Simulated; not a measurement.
**Single-point calculation of LaAgSO**

System: LaAgSO (P4/nmm, 32 atoms in the cell).
Method: DFT r2SCAN, scalar-relativistic, plane waves, PAW, no spin polarisation.

The structure was built on a prototype by a generator; it need not be a known phase. It belongs to a series of runs on one base structure; here: the perfect crystal in a cell of 32 atoms.

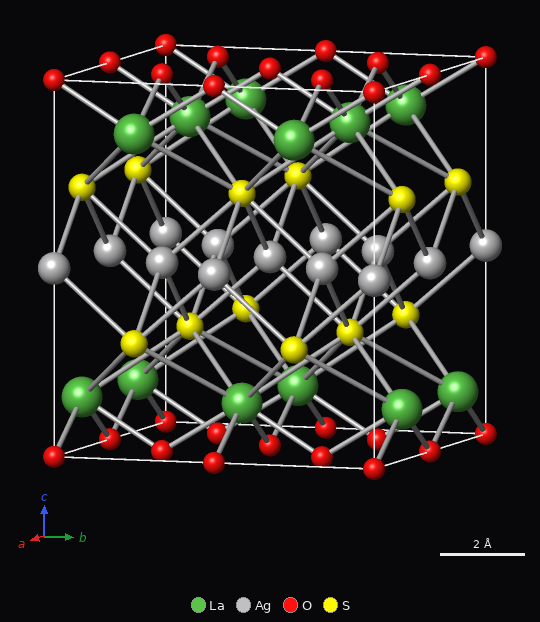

The input geometry (ball-and-stick view of the cell of the calculation, seen slightly off an axis). An atom can appear more than once, as a periodic image.

**Results in brief**

| quantity | value |
| --- | --- |
| outcome | converged |
| space group (tolerance 0.01 Å) | P4/nmm (129) |
| electrons treated | 336 |
| free energy | −122794.6318 eV |
| Fermi energy | 11.775 eV |
| gap on the k-point mesh | 2.63 eV |
| pressure | −0.02 GPa |
| largest force (length of the vector) | 0.012 eV/Å |
| hardware | 8 threads of Arm Neoverse V1, 24 GiB of memory available, shared host |
| wall time | 4.6 s (CPU time 30 s) |
| peak memory | 1.6 GiB |

**The input**
```yaml
crystal:
  lattice:
    - [0.0, -8.1377084223, 0.0]
    - [-8.1377084223, 0.0, 0.0]
    - [0.0, 0.0, -9.1006571293]
  atoms:
    - { symbol: La, position: [0.5, 0.25, 0.8646436692] }
    - { symbol: La, position: [1.0, 0.25, 0.8646436692] }
    - { symbol: La, position: [0.5, 0.75, 0.8646436692] }
    - { symbol: La, position: [1.0, 0.75, 0.8646436692] }
    - { symbol: La, position: [0.25, 0.5, 0.1353563308] }
    - { symbol: La, position: [0.75, 0.5, 0.1353563308] }
    - { symbol: La, position: [0.25, 1.0, 0.1353563308] }
    - { symbol: La, position: [0.75, 1.0, 0.1353563308] }
    - { symbol: Ag, position: [0.0, 0.0, 0.5] }
    - { symbol: Ag, position: [0.5, 0.0, 0.5] }
    - { symbol: Ag, position: [0.0, 0.5, 0.5] }
    - { symbol: Ag, position: [0.5, 0.5, 0.5] }
    - { symbol: Ag, position: [0.25, 0.25, 0.5] }
    - { symbol: Ag, position: [0.75, 0.25, 0.5] }
    - { symbol: Ag, position: [0.25, 0.75, 0.5] }
    - { symbol: Ag, position: [0.75, 0.75, 0.5] }
    - { symbol: O, position: [0.5, 0.5, 0.0] }
    - { symbol: O, position: [1.0, 0.5, 0.0] }
    - { symbol: O, position: [0.5, 1.0, 0.0] }
    - { symbol: O, position: [1.0, 1.0, 0.0] }
    - { symbol: O, position: [0.25, 0.25, 0.0] }
    - { symbol: O, position: [0.75, 0.25, 0.0] }
    - { symbol: O, position: [0.25, 0.75, 0.0] }
    - { symbol: O, position: [0.75, 0.75, 0.0] }
    - { symbol: S, position: [0.0, 0.25, 0.3081134025] }
    - { symbol: S, position: [0.5, 0.25, 0.3081134025] }
    - { symbol: S, position: [0.0, 0.75, 0.3081134025] }
    - { symbol: S, position: [0.5, 0.75, 0.3081134025] }
    - { symbol: S, position: [0.25, 0.0, 0.6918865975] }
    - { symbol: S, position: [0.75, 0.0, 0.6918865975] }
    - { symbol: S, position: [0.25, 0.5, 0.6918865975] }
    - { symbol: S, position: [0.75, 0.5, 0.6918865975] }
basis:
  ecutwfc: 500
  xc_grid: 3
kpoints:
  mp_grid: { grid: [2, 2, 2], shift: [0.5, 0.5, 0.5] }
hamiltonian:
  xc: r2scan
scf:
  occupations: { method: gaussian, width: 0.02 }
output:
  forces: true
  stress: true
  eigenvalues: true
```

Launched with:
```bash
dft run input.yaml --threads 8 --pin off --max-ram 14336MiB --backend cpu --events-out ev --progress --plain --runs-dir out
```

**Output**
```
Engine: dft, aarch64-unknown-linux-gnu
Pseudopotentials: kind: paw
Pseudopotential: La, paw, valence charge 11, recommended cutoff 500 eV (meta_gga), La.paw
Pseudopotential: Ag, paw, valence charge 19, recommended cutoff 500 eV (meta_gga), Ag.paw
Pseudopotential: O, paw, valence charge 6, recommended cutoff 500 eV (meta_gga), O.paw
Pseudopotential: S, paw, valence charge 6, recommended cutoff 500 eV (meta_gga), S.paw
Functional definition: r2SCAN
  parameter k0 = 0.174
  parameter k1 = 0.065
  parameter a1 = 4.9479
  exchange = r2scan_x(k0 = k0, k1 = k1, a1 = a1)
  correlation = r2scan_c
Crystal: 32 atoms, lattice volume = 602.666 Å³
Basis set: ecut = 500 eV, 15249 PW (Γ), exchange–correlation on 180×180×216 points (27 copies of the dense FFT grid, shifted against one another)
Bands: 202, of which v1, the nominal top of the filled ones, is band 168 counted from 1 (167 counted from 0)
Symmetry: 64 space group operations
Space group: P4/nmm (ITA 129), of the structure as read, at distance tolerance 8.4e-5 Å
k-points: 1 of 8
Non-local potential: La, projectors of the file, l = 0: 3, l = 1: 2, l = 2: 2, l = 3: 3
Non-local potential: Ag, projectors of the file, l = 0: 3, l = 1: 2, l = 2: 2, l = 3: 1
Non-local potential: O, projectors of the file, l = 0: 2, l = 1: 2, l = 2: 1
Non-local potential: S, projectors of the file, l = 0: 2, l = 1: 2, l = 2: 2
PAW form: soft (Blöchl's): semilocal exchange-correlation on the pseudo side does not see the compensation charge
PAW frozen core: La, regenerated for the run's functional (the file was generated under x = pbe(κ = 0.804, μ = 0.2195149727645171), c = pbe(β = 0.06672455060314922))
PAW frozen core: Ag, regenerated for the run's functional (the file was generated under x = pbe(κ = 0.804, μ = 0.2195149727645171), c = pbe(β = 0.06672455060314922))
PAW frozen core: O, regenerated for the run's functional (the file was generated under x = pbe(κ = 0.804, μ = 0.2195149727645171), c = pbe(β = 0.06672455060314922))
PAW frozen core: S, regenerated for the run's functional (the file was generated under x = pbe(κ = 0.804, μ = 0.2195149727645171), c = pbe(β = 0.06672455060314922))
PAW one-centre angular grid: La, 974 points (default); XC on 160 Gauss nodes
PAW one-centre angular grid: Ag, 590 points (default); XC on 160 Gauss nodes
PAW one-centre angular grid: O, 302 points (default); XC on 160 Gauss nodes
PAW one-centre angular grid: S, 302 points (default); XC on 160 Gauss nodes
Initial density: superposition of atomic densities (neutral atoms: chi_scale 0, normalization atom), corrected by the library's trained network
Initial wavefunctions: pseudopotential atomic-orbital guess
Functional: x = r2scan, c = r2scan; τ floored in thin density (d = 2e-4 eV/Å³)
SCF iter   1: F=—  HF=-122794.241325 eV  |F-HF|=—  |Δ(HF+E_count)|=         —  Δρ=1.19e-2  dr2=1.07e0  dr2_τ=6.61e-1  ethr=1.77e-3  ⟨swp⟩=8.0  Hψ=815  notcnv=0  defer=6
preconditioner: auto → Resta (q_TF=auto, 2.475 Å⁻¹)  ε∞=5.8  [insulator: Δε(μ)=2.689 eV  Ē_g=11.101 eV  σ=0.020 eV  W_gap=1.00  n_scr=154 (ndim 8)  ℏωp=24.2 eV  f_vac=0.000  D(μ)=0.00/eV (n_scr^D=0)  ε∞_Penn≈5.8]
SCF iter   2: F=—  HF=-122794.645861 eV  |F-HF|=—  |Δ(HF+E_count)|=   4.05e-1  Δρ=5.26e-3  dr2=1.11e-1  dr2_τ=2.59e-2  ethr=3.18e-4  ⟨swp⟩=4.0  Hψ=385  notcnv=0  defer=25
SCF iter   3: F=—  HF=-122794.633353 eV  |F-HF|=—  |Δ(HF+E_count)|=   1.25e-2  Δρ=2.08e-3  dr2=2.33e-2  dr2_τ=1.46e-3  ethr=3.30e-5  ⟨swp⟩=4.0  Hψ=337  notcnv=0  defer=17
automatic band count: iteration 3 solves 194 bands in place of 202: the levels show a gap, and the empty bands left out lie too high to hold charge; the band table lists the bands solved (type scf.n_extra_bands for more)
SCF iter   4: F=—  HF=-122794.631667 eV  |F-HF|=—  |Δ(HF+E_count)|=   1.69e-3  Δρ=5.06e-4  dr2=1.37e-3  dr2_τ=1.10e-4  ethr=6.93e-6  ⟨swp⟩=4.0  Hψ=332  notcnv=0  defer=17
SCF iter   5: F=—  HF=-122794.631949 eV  |F-HF|=—  |Δ(HF+E_count)|=   2.82e-4  Δρ=2.74e-4  dr2=4.50e-4  dr2_τ=4.43e-5  ethr=4.09e-7  ⟨swp⟩=2.0  Hψ=314  notcnv=0  defer=17
SCF iter   6: F=—  HF=-122794.631874 eV  |F-HF|=—  |Δ(HF+E_count)|=   7.48e-5  Δρ=6.12e-5  dr2=2.50e-5  dr2_τ=1.47e-6  ethr=1.34e-7  ⟨swp⟩=2.0  Hψ=305  notcnv=0  defer=17
SCF iter   7: F=—  HF=-122794.631802 eV  |F-HF|=—  |Δ(HF+E_count)|=   7.21e-5  Δρ=3.02e-5  dr2=6.10e-6  dr2_τ=3.95e-7  ethr=7.44e-9  ⟨swp⟩=2.0  Hψ=330  notcnv=0  defer=17
SCF iter   8: F=-122794.631802 eV  HF=-122794.631802 eV  |F-HF|=2.95e-8  |Δ(HF+E_count)|=   6.67e-7  Δρ=3.38e-6  dr2=6.81e-8  dr2_τ=4.01e-9  ethr=2.98e-11  ⟨swp⟩=15.0  Hψ=1207  notcnv=0
SCF 1 converged in 8 iterations: F = -122794.631802 eV  dr2 = 6.81e-8
  greatest PAW one-centre occupation: 1.001 electrons in one spin orbital (limit 2), on the Ag atom at site 15 (counted from 0), in its partial waves of l = 1
```

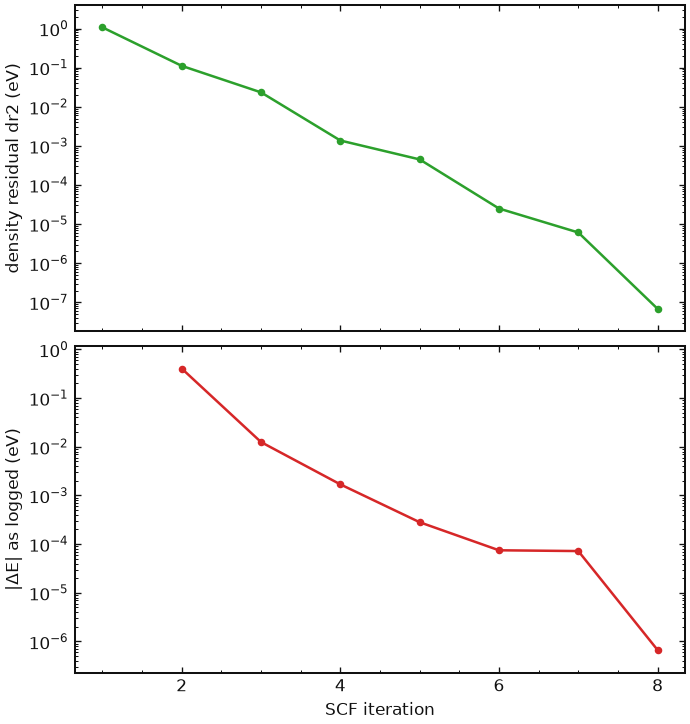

Convergence of the self-consistent field: density residual dr2 and size of the energy change against the SCF iteration. The residual falls at every step.

```
SCF converged after 8 iterations
Free energy (F): -122794.631802 eV
Harris-Foulkes:  -122794.631802 eV  (|F-HF|=2.95e-8)
Internal energy: -122794.631802 eV  (E = F + TS)
E sigma→0 (E₀):  -122794.631802 eV
Fermi energy:    11.774877 eV
--- Per-component energies (eV) ---
  E_band       = -2846.857968
  E_kinetic    = 8035.985297
  E_local      = -35169.991268  (includes V_loc(G=0)·N_el)
  E_nonlocal   = 2027.023213
  E_hartree    = 15616.258757
  E_xc         = -3814.464739
  E_vxc        = -4997.546025  (∫ρ·V_xc dr)
  E_paw        = -81052.408125  (= ΣΔE_a)
  E_vpaw       = -4280.406199  (= ΣTr[D̂ρ^β])
  E_aug_tail   = 0.008429  (compensation charges beyond the density's cutoff)
  E_vtau       = 305.556313  (kinetic-family band-sum trace: ∫τ·v_τ [+ j·A + Jᵃ·Aᵃ] dr)
  E_ewald      = -28432.383317
  E_core_change = -4.660048  (= ΣΔE_core)
  E_smearing   = -0.000000  (= −TS)
  E_closure    = -0.000000  (closes the sum)
  Σ components = -122794.631802   (vs F -122794.631802, Δ=0.00e0)
--- Forces (eV/Å), atoms counted from 1 ---
  atom   1  La    -0.00000000    -0.00000000    -0.01209892
  atom   2  La    -0.00000000     0.00000000    -0.01209892
  atom   3  La    -0.00000000    -0.00000000    -0.01209892
  atom   4  La    -0.00000000     0.00000000    -0.01209892
  atom   5  La    -0.00000000     0.00000000     0.01209892
  atom   6  La     0.00000000    -0.00000000     0.01209892
  atom   7  La    -0.00000000     0.00000000     0.01209892
  atom   8  La     0.00000000    -0.00000000     0.01209892
  atom   9  Ag     0.00000000     0.00000000    -0.00000000
  atom  10  Ag    -0.00000000    -0.00000000    -0.00000000
  atom  11  Ag     0.00000000     0.00000000    -0.00000000
  atom  12  Ag     0.00000000    -0.00000000    -0.00000000
  atom  13  Ag    -0.00000000     0.00000000     0.00000000
  atom  14  Ag    -0.00000000     0.00000000     0.00000000
  atom  15  Ag    -0.00000000    -0.00000000    -0.00000000
  atom  16  Ag    -0.00000000    -0.00000000     0.00000000
  atom  17  O      0.00000000     0.00000000    -0.00000000
  atom  18  O      0.00000000     0.00000000     0.00000000
  atom  19  O      0.00000000     0.00000000    -0.00000000
  atom  20  O     -0.00000000     0.00000000    -0.00000000
  atom  21  O      0.00000000     0.00000000    -0.00000000
  atom  22  O      0.00000000    -0.00000000     0.00000000
  atom  23  O      0.00000000    -0.00000000    -0.00000000
  atom  24  O      0.00000000    -0.00000000     0.00000000
  atom  25  S      0.00000000    -0.00000000    -0.01169936
  atom  26  S      0.00000000     0.00000000    -0.01169936
  atom  27  S      0.00000000    -0.00000000    -0.01169936
  atom  28  S     -0.00000000     0.00000000    -0.01169936
  atom  29  S     -0.00000000     0.00000000     0.01169936
  atom  30  S     -0.00000000    -0.00000000     0.01169936
  atom  31  S      0.00000000    -0.00000000     0.01169936
  atom  32  S     -0.00000000     0.00000000     0.01169936
  max |Σ_I F_I| component: 5.20e-18 eV/Å
--- Stress (GPa, compression-positive) ---
       -0.033117      -0.000000      -0.000000
        0.000000      -0.033117       0.000000
        0.000000       0.000000       0.015340
  P = ⅓ Tr σ = -0.0170 GPa (-0.170 kbar)
--- Band table (eV) ---
  k-point 0: bands = ["-82.6638", "-82.6606", "-82.6606", "-82.6593", "-82.6574", "-82.6561", "-82.6561", "-82.6529", "-45.3726", "-45.3661", "-45.3602", "-45.3558", "-45.3558", "-45.3513", "-45.3258", "-45.3258", "-45.3200", "-45.3200", "-45.2937", "-45.2899", "-45.2899", "-45.2873", "-45.2860", "-45.2830", "-45.2830", "-45.2812", "-45.2788", "-45.2788", "-45.2771", "-45.2771", "-45.2735", "-45.2729", "-21.4384", "-21.3483", "-21.3483", "-21.2897", "-21.2691", "-21.2691", "-21.2565", "-21.2493",
      "-8.8152", "-8.7124", "-8.6403", "-8.6403", "-8.5503", "-8.3554", "-8.3554", "-7.6473", "-5.0002", "-4.9970", "-4.8614", "-4.8614", "-4.8241", "-4.7248", "-4.7248", "-4.7066", "-4.6012", "-4.5836", "-4.5589", "-4.5589", "-4.5077", "-4.5077", "-4.4866", "-4.4423", "-4.4047", "-3.7046", "-3.7046", "-3.1443", "-3.1443", "-3.1398", "-3.0145", "-2.8651", "-1.7813", "-1.5774", "-1.5774", "-1.5573", "-1.5552", "-1.5137", "-1.4786", "-1.4786",
      "5.5278", "5.6149", "5.6262", "5.8145", "5.8399", "5.8399", "5.9834", "6.0511", "6.0978", "6.1099", "6.1099", "6.1494", "6.1975", "6.1975", "6.3629", "6.4381", "6.4381", "6.4594", "6.4594", "6.6963", "6.7633", "6.7646", "6.7784", "6.7784", "6.7936", "6.7936", "6.8522", "6.9283", "6.9833", "7.1074", "7.1074", "7.1795", "7.1795", "7.2601", "7.2697", "7.2752", "7.3512", "7.3512", "7.3784", "7.4907",
      "7.5440", "7.5440", "7.5587", "7.5872", "7.5996", "7.5996", "7.6341", "7.6583", "7.6583", "7.7936", "7.7936", "7.8050", "7.8814", "7.8886", "7.8886", "7.9063", "7.9768", "7.9768", "8.0087", "8.0607", "8.1957", "8.2465", "8.2924", "8.2924", "8.3731", "8.4368", "8.5202", "8.7081", "8.7701", "8.8438", "8.8438", "8.9451", "9.0618", "9.3786", "9.4046", "9.4979", "9.5496", "9.5496", "9.7268", "9.7268",
      "9.7993", "9.8879", "10.0239", "10.0239", "10.1933", "10.1933", "10.3072", "10.4602", "13.0895", "13.4804", "13.4804", "13.8094", "13.9270", "13.9270", "14.1319", "14.2240", "14.4355", "14.5714", "14.6357", "14.6357", "14.7242", "14.7242", "14.8299", "14.8632", "14.8784", "14.9001", "14.9001", "14.9195", "14.9195", "14.9390", "14.9528", "14.9563", "14.9902", "14.9902"]
```
